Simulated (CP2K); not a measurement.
# [BF4]− (SMILES F[B-](F)(F)F): PBE/TZV2P-MOLOPT-PBE-GTH (core potential)

Aim: the energy change on altering one bond length of [BF4]− at PBE/TZV2P-MOLOPT-PBE-GTH (core potential), from 2 runs. 

The results are computed with CP2K 2026.2.

**1. The structure to begin with**

[BF4]− has 5 atoms, charge -1, and is taken as a singlet. SMILES: `F[B-](F)(F)F`. Geometry: relaxed at PBE0-D4/def2-TZVPD.

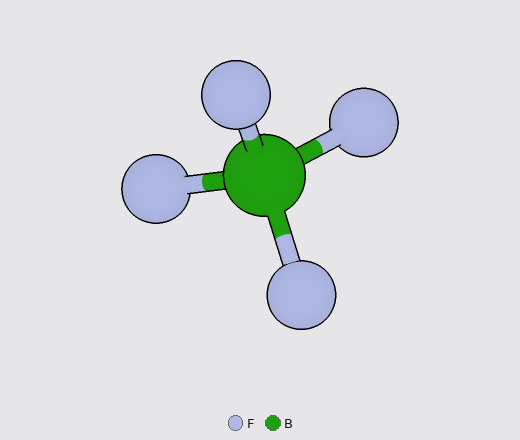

The structure, seen from a chosen angle (fluorine light blue, boron green).

**2. The energy at PBE/TZV2P-MOLOPT-PBE-GTH (core potential)**

gas.inp reads:

```
&FORCE_EVAL
   METHOD Quickstep
   &DFT
      BASIS_SET_FILE_NAME BASIS_MOLOPT_UZH
      POTENTIAL_FILE_NAME POTENTIAL_UZH
      CHARGE -1
      &QS
         METHOD GPW
         EPS_DEFAULT 1.0E-10
      &END QS
      &MGRID
         CUTOFF 400
         REL_CUTOFF 50
         NGRIDS 4
      &END MGRID
      &POISSON
         PERIODIC NONE
         POISSON_SOLVER WAVELET
      &END POISSON
      &SCF
         SCF_GUESS ATOMIC
         EPS_SCF 1.0E-06
         MAX_SCF 100
         ADDED_MOS 3
         &DIAGONALIZATION
            ALGORITHM STANDARD
         &END DIAGONALIZATION
         &MIXING
            METHOD PULAY_MIXING
            ALPHA 0.4
            NBUFFER 8
         &END MIXING
      &END SCF
      &XC
         &XC_FUNCTIONAL PBE
         &END XC_FUNCTIONAL
      &END XC
      &PRINT
         &MOMENTS
            PERIODIC F
            REFERENCE COM
            MAX_MOMENT 1
         &END MOMENTS
         &MO ON
            ENERGIES T
            OCCUPATION_NUMBERS T
            NDIGITS 6
            &EACH
               QS_SCF 0
            &END EACH
            ADD_LAST NUMERIC
         &END MO
         &HIRSHFELD OFF
         &END HIRSHFELD
      &END PRINT
   &END DFT
   &SUBSYS
      &CELL
         ABC 12.2 12.2 12.2
         PERIODIC NONE
      &END CELL
      &COORD
         F     -0.057100    -0.040200     1.404000
         B      0.000000     0.000000     0.000100
         F      0.948900    -0.931000    -0.457200
         F     -1.262500    -0.319100    -0.529700
         F      0.370700     1.290300    -0.417200
      &END COORD
      &TOPOLOGY
         &CENTER_COORDINATES
         &END CENTER_COORDINATES
      &END TOPOLOGY
      &KIND F
         BASIS_SET TZV2P-MOLOPT-PBE-GTH-q7
         POTENTIAL GTH-PBE-q7
      &END KIND
      &KIND B
         BASIS_SET TZV2P-MOLOPT-PBE-GTH-q3
         POTENTIAL GTH-PBE-q3
      &END KIND
   &END SUBSYS
&END FORCE_EVAL

&GLOBAL
   PROJECT gas
   RUN_TYPE ENERGY
   PRINT_LEVEL MEDIUM
&END GLOBAL
```

The run is started by

```console
$ OMP_NUM_THREADS=1 cp2k.psmp gas.inp > gas.out
```

The program printed:

```text
CP2K| version string:                                       CP2K version 2026.2
[...]
 GLOBAL| Method name                                                        CP2K
[...]
 GLOBAL| Run type                                                         ENERGY
[...]
 DFT| Spin restricted Kohn-Sham (RKS) calculation                            RKS
 DFT| Multiplicity                                                             1
[...]
 DFT| Charge                                                                  -1
[...]
 FUNCTIONAL| PBE:
 QS| Method:                                                                 GPW
[...]
 QS| Density cutoff [a.u.]:                                                200.0
[...]
 QS| Relative density cutoff [a.u.]:                                        25.0
[...]
                             - Atoms:                                          5
[...]
                             - Spherical basis functions:                    145
[...]
 Number of electrons:                                                         32
[...]
     1 NoMix/Diag. 0.40E+00    5.3     1.54025302      -100.3467277880 -1.00E+02
[...]
    16 Pulay/Diag. 0.40E+00    4.8     0.00000035      -100.0973669637 -4.11E-06
  *** SCF run converged in    16 steps ***
[...]
  Overlap energy of the core charge distribution:               0.00000054256272
  Self energy of the core charge distribution:               -263.46751957127009
  Core Hamiltonian energy:                                     75.01445414996033
  Hartree energy:                                             108.44919965366091
  Exchange-correlation energy:                                -20.09350173864199
  Total energy:                                              -100.09736696372813
[...]
                     Mulliken Population Analysis
 #  Atom  Element  Kind  Atomic population                           Net charge
       1     F        1          7.403141                             -0.403141
       2     B        2          2.387445                              0.612555
       3     F        1          7.403210                             -0.403210
       4     F        1          7.403423                             -0.403423
       5     F        1          7.402780                             -0.402780
 # Total charge                             32.000000                 -1.000000
[...]
  Dipole moment [Debye]
    X=  0.1040325E-02 Y=  0.5895959E-03 Z=  0.5710709E-03  Total=      0.0013251
 ENERGY| Total FORCE_EVAL ( QS ) energy [hartree]           -100.097366963728135
[...]
```

It took 74 s on 1 thread of Intel Xeon at 2.60GHz (Ice Lake), shared host; peak memory 2.2 GiB.

**3. The distorted shape**

molecule.xyz reads:

```xyz
5

F     -0.085652    -0.060301     2.105996
B      0.000000     0.000000     0.000100
F      0.948900    -0.931000    -0.457200
F     -1.262500    -0.319100    -0.529700
F      0.370700     1.290300    -0.417200
```

mol.inp reads:

```
&GLOBAL
  PROJECT_NAME mol
  RUN_TYPE ENERGY
  PRINT_LEVEL MEDIUM
&END

&FORCE_EVAL
  METHOD QUICKSTEP
  &DFT
    BASIS_SET_FILE_NAME BASIS_MOLOPT_UZH
    POTENTIAL_FILE_NAME POTENTIAL_UZH
    CHARGE -1
    &QS
      METHOD GPW
      EPS_DEFAULT 1.0E-10
    &END
    &MGRID
      CUTOFF 400
      REL_CUTOFF 50
      NGRIDS 4
    &END
    &POISSON
      PERIODIC NONE
      POISSON_SOLVER WAVELET
    &END
    &SCF
      SCF_GUESS ATOMIC
      EPS_SCF 1.0E-06
      MAX_SCF 30
      &OT
        MINIMIZER DIIS
        PRECONDITIONER FULL_SINGLE_INVERSE
      &END
      &OUTER_SCF
        EPS_SCF 1.0E-06
        MAX_SCF 8
      &END
    &END
    &XC
      &XC_FUNCTIONAL PBE
      &END
    &END
    &PRINT
      &MOMENTS
        PERIODIC F
        REFERENCE COM
        MAX_MOMENT 1
      &END
      &MO_CUBES
        NLUMO 3
        NHOMO -1
        WRITE_CUBE F
      &END
      &HIRSHFELD OFF
      &END
    &END
  &END
  &SUBSYS
    &CELL
      ABC 12.6 12.6 12.6
      PERIODIC NONE
    &END
    &TOPOLOGY
      COORD_FILE_NAME molecule.xyz
      COORD_FILE_FORMAT XYZ
      &CENTER_COORDINATES
      &END
    &END
    &KIND F
      BASIS_SET TZV2P-MOLOPT-PBE-GTH-q7
      POTENTIAL GTH-PBE-q7
    &END
    &KIND B
      BASIS_SET TZV2P-MOLOPT-PBE-GTH-q3
      POTENTIAL GTH-PBE-q3
    &END
  &END
&END
```

The run is started by

```console
$ OMP_NUM_THREADS=1 cp2k.psmp -i mol.inp -o mol.out
```

The program printed:

```text
CP2K| version string:                                       CP2K version 2026.2
[...]
 GLOBAL| Method name                                                        CP2K
[...]
 GLOBAL| Run type                                                         ENERGY
[...]
 DFT| Spin restricted Kohn-Sham (RKS) calculation                            RKS
 DFT| Multiplicity                                                             1
[...]
 DFT| Charge                                                                  -1
[...]
 FUNCTIONAL| PBE:
 QS| Method:                                                                 GPW
[...]
 QS| Density cutoff [a.u.]:                                                200.0
[...]
 QS| Relative density cutoff [a.u.]:                                        25.0
[...]
                             - Atoms:                                          5
[...]
                             - Spherical basis functions:                    145
[...]
 Number of electrons:                                                         32
[...]
     1 OT DIIS     0.80E-01    6.4     0.08591521       -98.6801048459 -9.87E+01
[...]
    22 OT DIIS     0.80E-01    4.6     0.00000069      -100.0313378843 -3.51E-10
  *** SCF run converged in    22 steps ***
[...]
  Overlap energy of the core charge distribution:               0.00000040642606
  Self energy of the core charge distribution:               -263.46751957127009
  Core Hamiltonian energy:                                     74.42401037187754
  Hartree energy:                                             108.93539437013625
  Exchange-correlation energy:                                -19.92322346149441
  Total energy:                                              -100.03133788432463
[...]
                     Mulliken Population Analysis
 #  Atom  Element  Kind  Atomic population                           Net charge
       1     F        1          7.621602                             -0.621602
       2     B        2          2.252614                              0.747386
       3     F        1          7.375295                             -0.375295
       4     F        1          7.375349                             -0.375349
       5     F        1          7.375140                             -0.375140
 # Total charge                             32.000000                 -1.000000
[...]
  Dipole moment [Debye]
    X=  0.1256179E+00 Y=  0.8777447E-01 Z= -0.3091299E+01  Total=      3.0950950
[...]
 HOMO - LUMO gap [eV] :    5.746290
 ENERGY| Total FORCE_EVAL ( QS ) energy [hartree]           -100.031337884324628
[...]
```

Run time: 1.8 min. Hardware: 1 thread of Intel Xeon at 2.60GHz (Ice Lake), shared host; peak memory 1.4 GiB.

**4. Outcome**

Level: PBE/TZV2P-MOLOPT-PBE-GTH (core potential).

```
                                                              quantity          value
                                             first shape: total energy  -100.09737 Eh
                                              first shape: HOMO energy       -2.58 eV
                                              first shape: LUMO energy        7.14 eV
    first shape: HOMO–LUMO gap (to an unbound level, set by the basis)        9.72 eV
                                         distorted shape: total energy  -100.03134 Eh
                                          distorted shape: HOMO energy       -1.35 eV
                                          distorted shape: LUMO energy        4.39 eV
distorted shape: HOMO–LUMO gap (to an unbound level, set by the basis)        5.75 eV
     energy change with the F1–B2 bond stretched from 1.406 to 2.108 Å       1.797 eV
```

**Reading.** With the F1–B2 bond stretched from 1.406 to 2.108 Å the energy rises by 1.80 eV (41 kcal/mol). The first shape isn't relaxed at this level, so the change isn't measured from a minimum.
